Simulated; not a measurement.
The argon ion Ar²⁺; electrons: [Ne] 3s2 3p3.5 4p0.5 (3p: 3 up, 0.5 down, 4p: 0.5 up, 0 down). Method: non-relativistic Kohn-Sham, TPSS, spin-polarised, spherical densities, point nucleus; computed with the in-house radial solver.

```
Z 18
configuration [Ne] 3s2 3p3.5 4p0.5
relativity non-relativistic
functional tpss,tpss
spin polarised
nucleus point
```

The run was one of a batch (task.json lists them), launched with:
```bash
python run_ks.py task.json out
```

Wanted: the radial spin density.

The curve integrates to 3 unpaired electrons, held by 3p (+2.5) and 4p (+0.5). Its largest value, 2.13 electrons/bohr, lies near r = 1.2 bohr. Regions of the opposite sign are negligible. At the nucleus the spin density is 0.142 bohr⁻³.

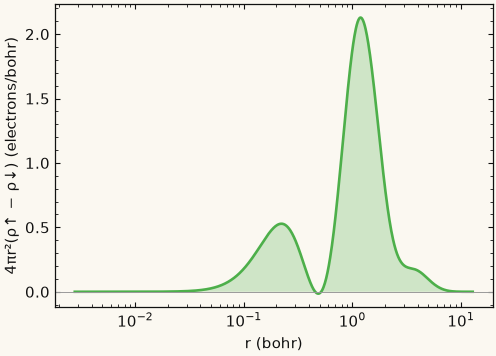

The run behind this took 0.21 s on one thread (processor not recorded).
